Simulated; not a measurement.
TaN2H6SCl2F: molecular dynamics (part 1 of 3)

TaN2H6SCl2F, computed with RKS PBE/def2-SVP.

It belongs to a series of runs on one base structure; here: dynamics from the highest image of the converged band.

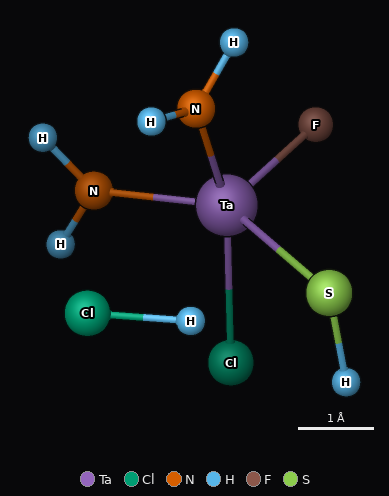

The starting structure (ball-and-stick view, seen at a tilt). Sticks mark near contacts. Bond lengths as drawn: Cl–H 1.39 Å, Cl–Ta 2.38 Å, F–Ta 1.87 Å, H–N 1.03 Å, H–S 1.36 Å, N–Ta 1.98 to 1.99 Å and S–Ta 2.55 Å.

The input:
```yaml
crystal:
  periodic: [false, false, false]
  atoms:
    - { symbol: Ta, position_ang: [-0.46183, 0.274551, -0.233979] }
    - { symbol: Cl, position_ang: [2.587195, -0.946188, 0.058811] }
    - { symbol: "N", position_ang: [0.168866, 0.494284, 1.628262] }
    - { symbol: H, position_ang: [1.065388, 0.162854, 2.008719] }
    - { symbol: H, position_ang: [-0.303518, 1.11457, 2.300536] }
    - { symbol: Cl, position_ang: [-0.321221, -0.276765, -2.548559] }
    - { symbol: F, position_ang: [-2.063151, 1.229874, -0.057578] }
    - { symbol: "N", position_ang: [-0.898802, -1.648185, 0.011026] }
    - { symbol: H, position_ang: [-0.876236, -2.117105, 0.922572] }
    - { symbol: H, position_ang: [-0.919869, -2.335698, -0.749788] }
    - { symbol: S, position_ang: [1.353156, 1.988337, -0.777315] }
    - { symbol: H, position_ang: [1.402296, 1.864417, -2.133684] }
    - { symbol: H, position_ang: [2.389629, 0.362855, -0.366524] }
basis:
  gaussian: { orbitals: def2-SVP }
hamiltonian:
  xc: pbe
md:
  timestep: 0.5
  n_steps: 200
  ensemble: nve
  temperature: 300.0
  initial_velocities: maxwell_boltzmann
  seed: 8246
```

Run on 4 threads of Intel Xeon @ 2.50GHz (Skylake/Cascade Lake), 189 GiB of memory available, shared host.

Launch command:
```bash
dft run input.yaml --threads 4 --pin off --max-ram 5120MiB --backend cpu --events-out ev --progress --plain --runs-dir out
```

Log:
```
Engine: dft, x86_64-unknown-linux-gnu
Functional definition: PBE
  parameter kappa = 0.804
  parameter beta = 0.06672455060314922
  exchange = pbe_x(kappa = kappa, mu = beta*pi^2/3)
  correlation = pbe_c(beta = beta)
1739 factors; their error is unknown
mean field evaluation 1: about -43179.6521 eV, gradient 9.5e1 eV
mean field evaluation 2: about -42992.2441 eV, gradient 2.6e2 eV
mean field evaluation 4: about -43194.5189 eV, gradient 3.7e1 eV
mean field evaluation 8: about -43198.1705 eV, gradient 6.3e-1 eV
mean field evaluation 16: about -43198.0739 eV, gradient 4.0e-3 eV
mean field -43198.07386463 eV, -1587.4999338189 hartree, gradient 5.1e-5 eV, S^2 0.000000; 0 other end points of the search recorded, 0 dependent functions left out
the calculation of the forces begins
reference -43198.07392845 eV, -1587.4999361644 hartree; 46, 46 occupied and 112, 112 virtual orbitals, 1739 factors
md step     0: t =     0.00 fs  T =   300.0 K  F+E_penalty+E_count = -43198.07386463 eV  E_kin = 0.426558 eV  conserved = -43197.64730663 eV  (34 SCF iters)
these checks for a lower state are left out or cut short: starts, cluster_reference, orbital_swaps, neighbouring_geometries, increment
1739 factors; their error is unknown
mean field -43198.06898572 eV, -1587.4997545223 hartree, gradient 1.7e-5 eV, S^2 0.000000; 0 other end points of the search recorded, 0 dependent functions left out
the calculation of the forces begins
reference -43198.06904953 eV, -1587.4997568675 hartree; 46, 46 occupied and 112, 112 virtual orbitals, 1739 factors
md step     1: t =     0.50 fs  T =   296.6 K  F+E_penalty+E_count = -43198.06898572 eV  E_kin = 0.421762 eV  conserved = -43197.64722358 eV  (35 SCF iters)
[... from here on the SCF iterations and repeated set-up lines of each step are left out, up to the last step ...]
md step     2: t =     1.00 fs  T =   287.4 K  F+E_penalty+E_count = -43198.05571451 eV  E_kin = 0.408712 eV  conserved = -43197.64700267 eV  (35 SCF iters)
md step     3: t =     1.50 fs  T =   274.9 K  F+E_penalty+E_count = -43198.03751682 eV  E_kin = 0.390801 eV  conserved = -43197.64671628 eV  (35 SCF iters)
md step     4: t =     2.00 fs  T =   261.9 K  F+E_penalty+E_count = -43198.01888192 eV  E_kin = 0.372426 eV  conserved = -43197.64645579 eV  (35 SCF iters)
md step     5: t =     2.50 fs  T =   251.5 K  F+E_penalty+E_count = -43198.00389180 eV  E_kin = 0.357590 eV  conserved = -43197.64630198 eV  (35 SCF iters)
md step     6: t =     3.00 fs  T =   245.2 K  F+E_penalty+E_count = -43197.99495424 eV  E_kin = 0.348654 eV  conserved = -43197.64629985 eV  (34 SCF iters)
md step     7: t =     3.50 fs  T =   243.1 K  F+E_penalty+E_count = -43197.99210688 eV  E_kin = 0.345666 eV  conserved = -43197.64644133 eV  (35 SCF iters)
md step     8: t =     4.00 fs  T =   243.7 K  F+E_penalty+E_count = -43197.99314473 eV  E_kin = 0.346476 eV  conserved = -43197.64666901 eV  (34 SCF iters)
md step     9: t =     4.50 fs  T =   244.5 K  F+E_penalty+E_count = -43197.99453152 eV  E_kin = 0.347638 eV  conserved = -43197.64689340 eV  (34 SCF iters)
md step    10: t =     5.00 fs  T =   243.2 K  F+E_penalty+E_count = -43197.99278390 eV  E_kin = 0.345756 eV  conserved = -43197.64702833 eV  (35 SCF iters)
md step    11: t =     5.50 fs  T =   238.3 K  F+E_penalty+E_count = -43197.98581145 eV  E_kin = 0.338789 eV  conserved = -43197.64702196 eV  (35 SCF iters)
md step    12: t =     6.00 fs  T =   229.9 K  F+E_penalty+E_count = -43197.97370335 eV  E_kin = 0.326821 eV  conserved = -43197.64688203 eV  (35 SCF iters)
md step    13: t =     6.50 fs  T =   219.4 K  F+E_penalty+E_count = -43197.95860285 eV  E_kin = 0.311928 eV  conserved = -43197.64667502 eV  (34 SCF iters)
md step    14: t =     7.00 fs  T =   209.0 K  F+E_penalty+E_count = -43197.94367629 eV  E_kin = 0.297178 eV  conserved = -43197.64649808 eV  (35 SCF iters)
md step    15: t =     7.50 fs  T =   200.6 K  F+E_penalty+E_count = -43197.93162996 eV  E_kin = 0.285202 eV  conserved = -43197.64642758 eV  (35 SCF iters)
md step    16: t =     8.00 fs  T =   194.9 K  F+E_penalty+E_count = -43197.92354655 eV  E_kin = 0.277068 eV  conserved = -43197.64647823 eV  (35 SCF iters)
md step    17: t =     8.50 fs  T =   191.3 K  F+E_penalty+E_count = -43197.91866119 eV  E_kin = 0.272063 eV  conserved = -43197.64659837 eV  (35 SCF iters)
md step    18: t =     9.00 fs  T =   188.8 K  F+E_penalty+E_count = -43197.91512242 eV  E_kin = 0.268412 eV  conserved = -43197.64671075 eV  (35 SCF iters)
md step    19: t =     9.50 fs  T =   186.0 K  F+E_penalty+E_count = -43197.91116853 eV  E_kin = 0.264410 eV  conserved = -43197.64675844 eV  (37 SCF iters)
md step    20: t =    10.00 fs  T =   182.4 K  F+E_penalty+E_count = -43197.90601283 eV  E_kin = 0.259282 eV  conserved = -43197.64673078 eV  (35 SCF iters)
md step    21: t =    10.50 fs  T =   178.2 K  F+E_penalty+E_count = -43197.90003325 eV  E_kin = 0.253374 eV  conserved = -43197.64665900 eV  (35 SCF iters)
md step    22: t =    11.00 fs  T =   174.2 K  F+E_penalty+E_count = -43197.89431063 eV  E_kin = 0.247717 eV  conserved = -43197.64659411 eV  (35 SCF iters)
md step    23: t =    11.50 fs  T =   171.1 K  F+E_penalty+E_count = -43197.88985039 eV  E_kin = 0.243270 eV  conserved = -43197.64658013 eV  (34 SCF iters)
md step    24: t =    12.00 fs  T =   169.0 K  F+E_penalty+E_count = -43197.88689682 eV  E_kin = 0.240262 eV  conserved = -43197.64663504 eV  (35 SCF iters)
md step    25: t =    12.50 fs  T =   167.3 K  F+E_penalty+E_count = -43197.88464981 eV  E_kin = 0.237907 eV  conserved = -43197.64674262 eV  (35 SCF iters)
md step    26: t =    13.00 fs  T =   165.0 K  F+E_penalty+E_count = -43197.88151081 eV  E_kin = 0.234652 eV  conserved = -43197.64685863 eV  (35 SCF iters)
md step    27: t =    13.50 fs  T =   160.9 K  F+E_penalty+E_count = -43197.87576898 eV  E_kin = 0.228842 eV  conserved = -43197.64692710 eV  (35 SCF iters)
md step    28: t =    14.00 fs  T =   154.4 K  F+E_penalty+E_count = -43197.86647139 eV  E_kin = 0.219570 eV  conserved = -43197.64690158 eV  (35 SCF iters)
md step    29: t =    14.50 fs  T =   145.8 K  F+E_penalty+E_count = -43197.85413766 eV  E_kin = 0.207372 eV  conserved = -43197.64676590 eV  (34 SCF iters)
md step    30: t =    15.00 fs  T =   136.8 K  F+E_penalty+E_count = -43197.84099237 eV  E_kin = 0.194444 eV  conserved = -43197.64654849 eV  (35 SCF iters)
md step    31: t =    15.50 fs  T =   129.5 K  F+E_penalty+E_count = -43197.83049794 eV  E_kin = 0.184175 eV  conserved = -43197.64632261 eV  (34 SCF iters)
md step    32: t =    16.00 fs  T =   126.6 K  F+E_penalty+E_count = -43197.82619815 eV  E_kin = 0.180013 eV  conserved = -43197.64618529 eV  (35 SCF iters)
md step    33: t =    16.50 fs  T =   129.4 K  F+E_penalty+E_count = -43197.83022030 eV  E_kin = 0.184007 eV  conserved = -43197.64621282 eV  (35 SCF iters)
md step    34: t =    17.00 fs  T =   137.6 K  F+E_penalty+E_count = -43197.84211016 eV  E_kin = 0.195695 eV  conserved = -43197.64641512 eV  (34 SCF iters)
md step    35: t =    17.50 fs  T =   149.1 K  F+E_penalty+E_count = -43197.85868918 eV  E_kin = 0.211969 eV  conserved = -43197.64672041 eV  (35 SCF iters)
md step    36: t =    18.00 fs  T =   160.5 K  F+E_penalty+E_count = -43197.87515797 eV  E_kin = 0.228151 eV  conserved = -43197.64700716 eV  (35 SCF iters)
md step    37: t =    18.50 fs  T =   168.6 K  F+E_penalty+E_count = -43197.88695513 eV  E_kin = 0.239787 eV  conserved = -43197.64716777 eV  (34 SCF iters)
md step    38: t =    19.00 fs  T =   171.8 K  F+E_penalty+E_count = -43197.89143744 eV  E_kin = 0.244282 eV  conserved = -43197.64715581 eV  (34 SCF iters)
md step    39: t =    19.50 fs  T =   169.9 K  F+E_penalty+E_count = -43197.88863274 eV  E_kin = 0.241636 eV  conserved = -43197.64699703 eV  (34 SCF iters)
md step    40: t =    20.00 fs  T =   164.7 K  F+E_penalty+E_count = -43197.88087723 eV  E_kin = 0.234110 eV  conserved = -43197.64676696 eV  (35 SCF iters)
md step    41: t =    20.50 fs  T =   158.3 K  F+E_penalty+E_count = -43197.87167635 eV  E_kin = 0.225125 eV  conserved = -43197.64655110 eV  (35 SCF iters)
md step    42: t =    21.00 fs  T =   153.3 K  F+E_penalty+E_count = -43197.86437052 eV  E_kin = 0.217957 eV  conserved = -43197.64641400 eV  (34 SCF iters)
md step    43: t =    21.50 fs  T =   151.0 K  F+E_penalty+E_count = -43197.86110756 eV  E_kin = 0.214725 eV  conserved = -43197.64638256 eV  (34 SCF iters)
md step    44: t =    22.00 fs  T =   151.9 K  F+E_penalty+E_count = -43197.86239221 eV  E_kin = 0.215944 eV  conserved = -43197.64644783 eV  (34 SCF iters)
md step    45: t =    22.50 fs  T =   155.2 K  F+E_penalty+E_count = -43197.86721346 eV  E_kin = 0.220639 eV  conserved = -43197.64657480 eV  (34 SCF iters)
md step    46: t =    23.00 fs  T =   159.6 K  F+E_penalty+E_count = -43197.87358621 eV  E_kin = 0.226869 eV  conserved = -43197.64671762 eV  (34 SCF iters)
md step    47: t =    23.50 fs  T =   163.5 K  F+E_penalty+E_count = -43197.87928039 eV  E_kin = 0.232449 eV  conserved = -43197.64683140 eV  (34 SCF iters)
md step    48: t =    24.00 fs  T =   165.7 K  F+E_penalty+E_count = -43197.88253513 eV  E_kin = 0.235652 eV  conserved = -43197.64688336 eV  (34 SCF iters)
md step    49: t =    24.50 fs  T =   165.8 K  F+E_penalty+E_count = -43197.88257151 eV  E_kin = 0.235707 eV  conserved = -43197.64686419 eV  (34 SCF iters)
md step    50: t =    25.00 fs  T =   163.8 K  F+E_penalty+E_count = -43197.87972886 eV  E_kin = 0.232935 eV  conserved = -43197.64679425 eV  (34 SCF iters)
md step    51: t =    25.50 fs  T =   160.6 K  F+E_penalty+E_count = -43197.87513402 eV  E_kin = 0.228417 eV  conserved = -43197.64671722 eV  (34 SCF iters)
md step    52: t =    26.00 fs  T =   157.1 K  F+E_penalty+E_count = -43197.87002282 eV  E_kin = 0.223347 eV  conserved = -43197.64667560 eV  (35 SCF iters)
md step    53: t =    26.50 fs  T =   153.6 K  F+E_penalty+E_count = -43197.86509033 eV  E_kin = 0.218408 eV  conserved = -43197.64668197 eV  (34 SCF iters)
md step    54: t =    27.00 fs  T =   150.2 K  F+E_penalty+E_count = -43197.86029578 eV  E_kin = 0.213586 eV  conserved = -43197.64671017 eV  (34 SCF iters)
md step    55: t =    27.50 fs  T =   146.7 K  F+E_penalty+E_count = -43197.85524672 eV  E_kin = 0.208530 eV  conserved = -43197.64671635 eV  (34 SCF iters)
md step    56: t =    28.00 fs  T =   142.9 K  F+E_penalty+E_count = -43197.84984496 eV  E_kin = 0.203169 eV  conserved = -43197.64667621 eV  (34 SCF iters)
md step    57: t =    28.50 fs  T =   139.3 K  F+E_penalty+E_count = -43197.84467214 eV  E_kin = 0.198071 eV  conserved = -43197.64660108 eV  (34 SCF iters)
md step    58: t =    29.00 fs  T =   136.7 K  F+E_penalty+E_count = -43197.84083712 eV  E_kin = 0.194307 eV  conserved = -43197.64653003 eV  (34 SCF iters)
md step    59: t =    29.50 fs  T =   135.7 K  F+E_penalty+E_count = -43197.83940246 eV  E_kin = 0.192899 eV  conserved = -43197.64650322 eV  (35 SCF iters)
md step    60: t =    30.00 fs  T =   136.6 K  F+E_penalty+E_count = -43197.84076976 eV  E_kin = 0.194229 eV  conserved = -43197.64654050 eV  (34 SCF iters)
md step    61: t =    30.50 fs  T =   139.1 K  F+E_penalty+E_count = -43197.84435848 eV  E_kin = 0.197725 eV  conserved = -43197.64663378 eV  (34 SCF iters)
md step    62: t =    31.00 fs  T =   142.0 K  F+E_penalty+E_count = -43197.84870236 eV  E_kin = 0.201947 eV  conserved = -43197.64675544 eV  (35 SCF iters)
md step    63: t =    31.50 fs  T =   144.2 K  F+E_penalty+E_count = -43197.85186611 eV  E_kin = 0.204995 eV  conserved = -43197.64687121 eV  (34 SCF iters)
md step    64: t =    32.00 fs  T =   144.2 K  F+E_penalty+E_count = -43197.85199148 eV  E_kin = 0.205042 eV  conserved = -43197.64694967 eV  (34 SCF iters)
md step    65: t =    32.50 fs  T =   141.3 K  F+E_penalty+E_count = -43197.84780824 eV  E_kin = 0.200840 eV  conserved = -43197.64696809 eV  (34 SCF iters)
md step    66: t =    33.00 fs  T =   135.1 K  F+E_penalty+E_count = -43197.83901735 eV  E_kin = 0.192104 eV  conserved = -43197.64691322 eV  (34 SCF iters)
md step    67: t =    33.50 fs  T =   126.4 K  F+E_penalty+E_count = -43197.82650841 eV  E_kin = 0.179724 eV  conserved = -43197.64678460 eV  (34 SCF iters)
md step    68: t =    34.00 fs  T =   116.6 K  F+E_penalty+E_count = -43197.81235027 eV  E_kin = 0.165748 eV  conserved = -43197.64660233 eV  (34 SCF iters)
md step    69: t =    34.50 fs  T =   107.6 K  F+E_penalty+E_count = -43197.79944663 eV  E_kin = 0.153034 eV  conserved = -43197.64641245 eV  (34 SCF iters)
md step    70: t =    35.00 fs  T =   101.6 K  F+E_penalty+E_count = -43197.79078814 eV  E_kin = 0.144508 eV  conserved = -43197.64628013 eV  (34 SCF iters)
md step    71: t =    35.50 fs  T =   100.0 K  F+E_penalty+E_count = -43197.78843040 eV  E_kin = 0.142166 eV  conserved = -43197.64626401 eV  (34 SCF iters)
md step    72: t =    36.00 fs  T =   102.8 K  F+E_penalty+E_count = -43197.79260573 eV  E_kin = 0.146225 eV  conserved = -43197.64638117 eV  (34 SCF iters)
md step    73: t =    36.50 fs  T =   108.9 K  F+E_penalty+E_count = -43197.80148252 eV  E_kin = 0.154892 eV  conserved = -43197.64659026 eV  (34 SCF iters)
md step    74: t =    37.00 fs  T =   116.0 K  F+E_penalty+E_count = -43197.81181094 eV  E_kin = 0.165001 eV  conserved = -43197.64680950 eV  (35 SCF iters)
md step    75: t =    37.50 fs  T =   121.8 K  F+E_penalty+E_count = -43197.82018116 eV  E_kin = 0.173223 eV  conserved = -43197.64695852 eV  (35 SCF iters)
md step    76: t =    38.00 fs  T =   124.7 K  F+E_penalty+E_count = -43197.82426717 eV  E_kin = 0.177272 eV  conserved = -43197.64699510 eV  (35 SCF iters)
md step    77: t =    38.50 fs  T =   124.2 K  F+E_penalty+E_count = -43197.82349556 eV  E_kin = 0.176570 eV  conserved = -43197.64692579 eV  (36 SCF iters)
md step    78: t =    39.00 fs  T =   121.1 K  F+E_penalty+E_count = -43197.81896288 eV  E_kin = 0.172172 eV  conserved = -43197.64679103 eV  (36 SCF iters)
md step    79: t =    39.50 fs  T =   116.9 K  F+E_penalty+E_count = -43197.81281353 eV  E_kin = 0.166173 eV  conserved = -43197.64664069 eV  (34 SCF iters)
md step    80: t =    40.00 fs  T =   113.2 K  F+E_penalty+E_count = -43197.80745031 eV  E_kin = 0.160935 eV  conserved = -43197.64651544 eV  (35 SCF iters)
md step    81: t =    40.50 fs  T =   111.4 K  F+E_penalty+E_count = -43197.80486835 eV  E_kin = 0.158426 eV  conserved = -43197.64644258 eV  (35 SCF iters)
md step    82: t =    41.00 fs  T =   112.4 K  F+E_penalty+E_count = -43197.80621148 eV  E_kin = 0.159775 eV  conserved = -43197.64643621 eV  (34 SCF iters)
md step    83: t =    41.50 fs  T =   116.1 K  F+E_penalty+E_count = -43197.81155349 eV  E_kin = 0.165057 eV  conserved = -43197.64649612 eV  (35 SCF iters)
md step    84: t =    42.00 fs  T =   121.9 K  F+E_penalty+E_count = -43197.81992313 eV  E_kin = 0.173319 eV  conserved = -43197.64660365 eV  (34 SCF iters)
md step    85: t =    42.50 fs  T =   128.6 K  F+E_penalty+E_count = -43197.82962477 eV  E_kin = 0.182904 eV  conserved = -43197.64672050 eV  (34 SCF iters)
md step    86: t =    43.00 fs  T =   135.1 K  F+E_penalty+E_count = -43197.83883240 eV  E_kin = 0.192029 eV  conserved = -43197.64680326 eV  (34 SCF iters)
md step    87: t =    43.50 fs  T =   140.3 K  F+E_penalty+E_count = -43197.84624193 eV  E_kin = 0.199416 eV  conserved = -43197.64682594 eV  (35 SCF iters)
md step    88: t =    44.00 fs  T =   143.9 K  F+E_penalty+E_count = -43197.85144932 eV  E_kin = 0.204652 eV  conserved = -43197.64679710 eV  (35 SCF iters)
md step    89: t =    44.50 fs  T =   146.3 K  F+E_penalty+E_count = -43197.85481622 eV  E_kin = 0.208062 eV  conserved = -43197.64675456 eV  (35 SCF iters)
```

Time and hardware: the PBE/def2-SVP dynamics run behind this (13 atoms in its input) needed 19 min on 4 threads of Intel Xeon at 2.5 GHz (Skylake/Cascade Lake). The machine was shared with other jobs. The program was a development build.
